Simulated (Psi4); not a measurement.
Single-point calculation, with input and output: BHBr (part 1 of 2)

The run: single-point calculation of BHBr, multiplicity 2, SMILES [BH]Br. Method and program: SOS-MP2/aug-cc-pVTZ-DK, UHF, DKH2 (Psi4 1.11).

The geometry comes from this level: PBE0-D4/def2-TZVP.

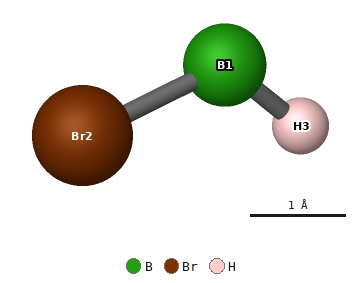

*The input geometry (ball-and-stick view, seen at a tilt; atoms are numbered from 1 in the order of the input).*

Input file (input.inp)
```
memory 1600 MB

molecule m {
  0 2
  B     -0.094500    -0.523000    -0.115700
  Br     1.181000     0.563200     0.709800
  H     -1.097400    -0.105000    -0.607300
  symmetry c1
  no_reorient
  no_com
}

set reference uhf
set freeze_core true
set mp2_type df
set level_shift 0.1
set basis_guess true
set maxiter 60
set relativistic dkh
set dkh_order 2

energy_value = energy("sos-mp2/aug-cc-pVTZ-DK")
```

Run on 1 thread of AMD EPYC (Zen 5), 16 GiB of memory available, shared host.

Launch command:
```bash
psi4 -i input.inp -o input.out -n 1
```

What the program printed
```
Psi4 1.11 release

Relativistic analytic gradients are not implemented yet, re-routing to finite differences.

  //>>>>>>>>>>>>>>>>>>>>>>>>>>>>>>>>>>>//
  //       Guess SCF, 3-21G Basis      //
  //<<<<<<<<<<<<<<<<<<<<<<<<<<<<<<<<<<<//

   => Loading Basis Set <=

    Name: 3-21G
    Role: ORBITAL
    Keyword: BASIS

         ---------------------------------------------------------
                           SCF Castup computation
         ---------------------------------------------------------
                                   SCF
                              UHF Reference
                        1 Threads,   1525 MiB Core
         ---------------------------------------------------------

  ==> Geometry <==

    Molecular point group: c1
    Full point group: C1

    Geometry (in Angstrom), charge = 0, multiplicity = 2:

       Center              X                  Y                   Z               Mass
    ------------   -----------------  -----------------  -----------------  -----------------
         B           -0.094500000000    -0.523000000000    -0.115700000000    11.009305360000
         BR           1.181000000000     0.563200000000     0.709800000000    78.918337600000
         H           -1.097400000000    -0.105000000000    -0.607300000000     1.007825032230

  Running in c1 symmetry.

  Rotational constants: A =      7.62532  B =      0.09497  C =      0.09380 [cm^-1]
  Rotational constants: A = 228601.29589  B =   2847.08027  C =   2812.05793 [MHz]
  Nuclear repulsion =   58.623728353523035

  Charge       = 0
  Multiplicity = 2
  Electrons    = 41
  Nalpha       = 21
  Nbeta        = 20

  ==> Algorithm <==

  SCF Algorithm Type is PK.
  DIIS enabled.
  MOM disabled.
  Fractional occupation disabled.
  Guess Type is SAD.
  Energy threshold   = 1.00e-08
  Density threshold  = 1.00e-08
  Integral threshold = 1.00e-12

  ==> Primary Basis <==

  Basis Set: 3-21G
    Blend: 3-21G
    Number of shells: 17
    Number of basis functions: 34
    Number of Cartesian functions: 34
    Spherical Harmonics?: false
    Max angular momentum: 2

   => Loading Basis Set <=

    Name: (3-21G AUX)
    Role: DECON
    Keyword: BASIS_RELATIVISTIC

  ==> Integral Setup <==

  Using in-core PK algorithm.
   Calculation information:
      Number of atoms:                   3
      Number of AO shells:              17
      Number of primitives:             36
      Number of atomic orbitals:        34
      Number of basis functions:        34

      Integral cutoff                 1.00e-12
      Number of threads:                 1

  Performing in-core PK
  Using 354620 doubles for integral storage.
  We computed 11202 shell quartets total.
  Whereas there are 11781 unique shell quartets.

  ==> DiskJK: Disk-Based J/K Matrices <==

    J tasked:                  Yes
    K tasked:                  Yes
    wK tasked:                  No
    Memory [MiB]:             1144
    Schwarz Cutoff:          1E-12

    Computing 2-order Douglas-Kroll-Hess integrals.
    Adding Douglas-Kroll-Hess corrections to the potential integrals.
  Minimum eigenvalue in the overlap matrix is 4.6450101298E-03.
  Reciprocal condition number of the overlap matrix is 1.2887871131E-03.
    Using symmetric orthogonalization.

  ==> Pre-Iterations <==

  SCF Guess: Superposition of Atomic Densities via on-the-fly atomic UHF (no occupation information).

   -------------------------
    Irrep   Nso     Nmo
   -------------------------
     A         34      34
   -------------------------
    Total      34      34
   -------------------------

  ==> Iterations <==

                        Total Energy        Delta E     RMS |[F,P]|

   @UHF iter SAD: -2607.07490675138706   -2.60707e+03   0.00000e+00
   @UHF iter   1: -2609.01644221279912   -1.94154e+00   1.16372e-02 ADIIS/DIIS/SHIFT
   @UHF iter   2: -2609.07945218226223   -6.30100e-02   2.20994e-03 ADIIS/DIIS
   @UHF iter   3: -2609.08372948550914   -4.27730e-03   4.83583e-04 ADIIS/DIIS
   @UHF iter   4: -2609.08410494442978   -3.75459e-04   1.74177e-04 ADIIS/DIIS
   @UHF iter   5: -2609.08419769452848   -9.27501e-05   6.21544e-05 DIIS
   @UHF iter   6: -2609.08421006048593   -1.23660e-05   2.24048e-05 DIIS
   @UHF iter   7: -2609.08421167426013   -1.61377e-06   6.48884e-06 DIIS
   @UHF iter   8: -2609.08421180481355   -1.30553e-07   1.22844e-06 DIIS
   @UHF iter   9: -2609.08421180893492   -4.12138e-09   2.71901e-07 DIIS
   @UHF iter  10: -2609.08421180911728   -1.82354e-10   4.42996e-08 DIIS
   @UHF iter  11: -2609.08421180912319   -5.91172e-12   1.11851e-08 DIIS
   @UHF iter  12: -2609.08421180912546   -2.27374e-12   2.67047e-09 DIIS
  Energy and wave function converged.

  ==> Post-Iterations <==

   @Spin Contamination Metric:   3.911986048E-03
   @S^2 Expected:                7.500000000E-01
   @S^2 Observed:                7.539119860E-01
   @S   Expected:                5.000000000E-01
   @S   Observed:                5.000000000E-01

    Orbital Energies [Eh]
    ---------------------

    Alpha Occupied:

       1A   -493.202816     2A    -66.548405     3A    -58.787930
       4A    -58.786658     5A    -58.786552     6A    -10.069140
       7A     -7.660922     8A     -7.500223     9A     -7.492969
      10A     -7.491932    11A     -3.089541    12A     -3.087169
      13A     -3.085347    14A     -3.078720    15A     -3.078605
      16A     -1.061994    17A     -0.688919    18A     -0.538498
      19A     -0.464329    20A     -0.443503    21A     -0.343079

    Alpha Virtual:

      22A      0.052229    23A      0.223703    24A      0.333893
      25A      0.566082    26A      0.586762    27A      0.638133
      28A      0.750124    29A      0.820724    30A      0.848685
      31A      0.860075    32A      1.057899    33A      1.378045
      34A     24.006518

    Beta Occupied:

       1A   -493.202595     2A    -66.548216     3A    -58.787662
       4A    -58.786759     5A    -58.785911     6A    -10.068634
       7A     -7.640645     8A     -7.499738     9A     -7.493367
      10A     -7.490314    11A     -3.089294    12A     -3.087138
      13A     -3.084690    14A     -3.078379    15A     -3.078191
      16A     -1.052961    17A     -0.646049    18A     -0.510179
      19A     -0.444137    20A     -0.428579

    Beta Virtual:

      21A      0.092369    22A      0.097018    23A      0.246890
      24A      0.367747    25A      0.586502    26A      0.658612
      27A      0.659865    28A      0.791768    29A      0.835825
      30A      0.848381    31A      0.866477    32A      1.067302
      33A      1.392341    34A     24.007592

    Final Occupation by Irrep:
              A
    DOCC [    20 ]
    SOCC [     1 ]
    NA   [    21 ]
    NB   [    20 ]

  @UHF Final Energy: -2609.08421180912546

   => Energetics <=

    Nuclear Repulsion Energy =             58.6237283535230347
    One-Electron Energy =               -3745.3251914041447890
    Two-Electron Energy =                1077.6172512414968878
    Total Energy =                      -2609.0842118091250086

  UHF NO Occupations:
  HONO-2 :   19  A 1.9993908
  HONO-1 :   20  A 1.9991076
  HONO-0 :   21  A 1.0000000
  LUNO+0 :   22  A 0.0008924
  LUNO+1 :   23  A 0.0006092
  LUNO+2 :   24  A 0.0004038
  LUNO+3 :   25  A 0.0000468

Computation Completed

  //>>>>>>>>>>>>>>>>>>>>>>>>>>>>>>>>>>>//
  //                SCF                //
  //<<<<<<<<<<<<<<<<<<<<<<<<<<<<<<<<<<<//

   => Loading Basis Set <=

    Name: AUG-CC-PVTZ-DK
    Role: ORBITAL
    Keyword: BASIS

         ---------------------------------------------------------
                                   SCF
                              UHF Reference
                        1 Threads,   1525 MiB Core
         ---------------------------------------------------------

  ==> Geometry <==

    Molecular point group: c1
    Full point group: C1

    Geometry (in Angstrom), charge = 0, multiplicity = 2:

       Center              X                  Y                   Z               Mass
    ------------   -----------------  -----------------  -----------------  -----------------
         B           -0.094500000000    -0.523000000000    -0.115700000000    11.009305360000
         BR           1.181000000000     0.563200000000     0.709800000000    78.918337600000
         H           -1.097400000000    -0.105000000000    -0.607300000000     1.007825032230

  Running in c1 symmetry.

  Rotational constants: A =      7.62532  B =      0.09497  C =      0.09380 [cm^-1]
  Rotational constants: A = 228601.29589  B =   2847.08027  C =   2812.05793 [MHz]
  Nuclear repulsion =   58.623728353523035

  Charge       = 0
  Multiplicity = 2
  Electrons    = 41
  Nalpha       = 21
  Nbeta        = 20

  ==> Algorithm <==

  SCF Algorithm Type is PK.
  DIIS enabled.
  MOM disabled.
  Fractional occupation disabled.
  Guess Type is SAD.
  Energy threshold   = 1.00e-08
  Density threshold  = 1.00e-08
  Integral threshold = 1.00e-12

  ==> Primary Basis <==

  Basis Set: AUG-CC-PVTZ-DK
    Blend: AUG-CC-PVTZ-DK
    Number of shells: 42
    Number of basis functions: 128
    Number of Cartesian functions: 149
    Spherical Harmonics?: true
    Max angular momentum: 3

   => Loading Basis Set <=

    Name: (AUG-CC-PVTZ-DK AUX)
    Role: DECON
    Keyword: BASIS_RELATIVISTIC

  Computing basis projection from 3-21G to AUG-CC-PVTZ-DK

  ==> Integral Setup <==

  Using in-core PK algorithm.
   Calculation information:
      Number of atoms:                   3
      Number of AO shells:              42
      Number of primitives:            164
      Number of atomic orbitals:       149
      Number of basis functions:       128

      Integral cutoff                 1.00e-12
      Number of threads:                 1

  Performing in-core PK
  Using 68169792 doubles for integral storage.
  We computed 408002 shell quartets total.
  Whereas there are 408156 unique shell quartets.

  ==> DiskJK: Disk-Based J/K Matrices <==

    J tasked:                  Yes
    K tasked:                  Yes
    wK tasked:                  No
    Memory [MiB]:             1144
    Schwarz Cutoff:          1E-12

    Computing 2-order Douglas-Kroll-Hess integrals.
    Adding Douglas-Kroll-Hess corrections to the potential integrals.
  Minimum eigenvalue in the overlap matrix is 2.0591128650E-04.
  Reciprocal condition number of the overlap matrix is 3.1337031333E-05.
    Using symmetric orthogonalization.

  ==> Pre-Iterations <==

  SCF Guess: Orbitals guess was supplied from a previous computation.

   -------------------------
    Irrep   Nso     Nmo
   -------------------------
     A        128     128
   -------------------------
    Total     128     128
   -------------------------

  ==> Iterations <==

                        Total Energy        Delta E     RMS |[F,P]|

   @UHF iter   0: -2629.20421459038380   -2.62920e+03   1.85759e-02 SHIFT
   @UHF iter   1: -2629.54448588602918   -3.40271e-01   2.28054e-03 ADIIS/DIIS
   @UHF iter   2: -2629.55548853805340   -1.10027e-02   7.68166e-04 ADIIS/DIIS
   @UHF iter   3: -2629.55763999528426   -2.15146e-03   1.43239e-04 ADIIS/DIIS
   @UHF iter   4: -2629.55774998541710   -1.09990e-04   1.83729e-05 DIIS
   @UHF iter   5: -2629.55775738108105   -7.39566e-06   7.75587e-06 DIIS
   @UHF iter   6: -2629.55775925916350   -1.87808e-06   3.30788e-06 DIIS
   @UHF iter   7: -2629.55775970608556   -4.46922e-07   1.38681e-06 DIIS
   @UHF iter   8: -2629.55775980013186   -9.40463e-08   4.51640e-07 DIIS
   @UHF iter   9: -2629.55775981008674   -9.95487e-09   1.54393e-07 DIIS
   @UHF iter  10: -2629.55775981125907   -1.17234e-09   4.86579e-08 DIIS
   @UHF iter  11: -2629.55775981136139   -1.02318e-10   1.77036e-08 DIIS
   @UHF iter  12: -2629.55775981136867   -7.27596e-12   6.85853e-09 DIIS
  Energy and wave function converged.

  ==> Post-Iterations <==

   @Spin Contamination Metric:   5.819949141E-03
   @S^2 Expected:                7.500000000E-01
   @S^2 Observed:                7.558199491E-01
   @S   Expected:                5.000000000E-01
   @S   Observed:                5.000000000E-01

    Orbital Energies [Eh]
    ---------------------

    Alpha Occupied:

       1A   -498.118273     2A    -67.068340     3A    -58.976046
       4A    -58.975290     5A    -58.975202     6A    -10.175030
       7A     -7.696219     8A     -7.532122     9A     -7.528441
      10A     -7.527817    11A     -3.139424    12A     -3.137773
      13A     -3.136429    14A     -3.132463    15A     -3.132350
      16A     -1.072110    17A     -0.690821    18A     -0.541404
      19A     -0.468933    20A     -0.450027    21A     -0.347020

    Alpha Virtual:
```

Run time: the Psi4 run behind this (3 atoms in its input) took 19 s on one thread of AMD EPYC 9R45 (Zen 5). The machine was shared with other jobs, which can slow a run.
